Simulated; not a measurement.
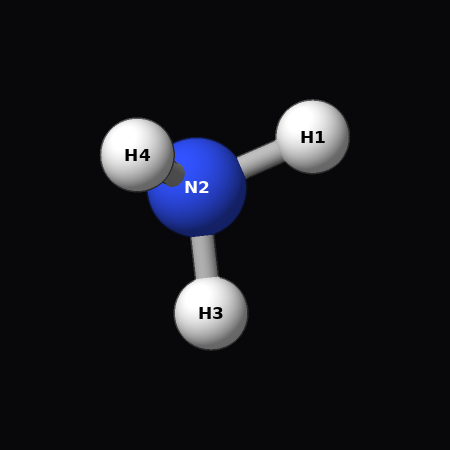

The questions are on Mulliken charges. Computed geometry: PBE0-D4/def2-TZVP optimisation. Method: RKS PBE0-D4/def2-TZVP.

Give the Mulliken charges atom by atom.

```json
{"atom": "H1", "value (e)": "0.23"}
{"atom": "N2", "value (e)": "−0.70"}
{"atom": "H3", "value (e)": "0.23"}
{"atom": "H4", "value (e)": "0.23"}
```

Mulliken values depend strongly on the basis set and can even reverse the polarity of a bond.

Time and hardware: the PBE0-D4/def2-TZVP vibrational analysis behind this (4 atoms in its input) took 1.4 s on 8 threads of Intel Xeon Platinum 8375C. The host was shared with other jobs. The program was a development build.
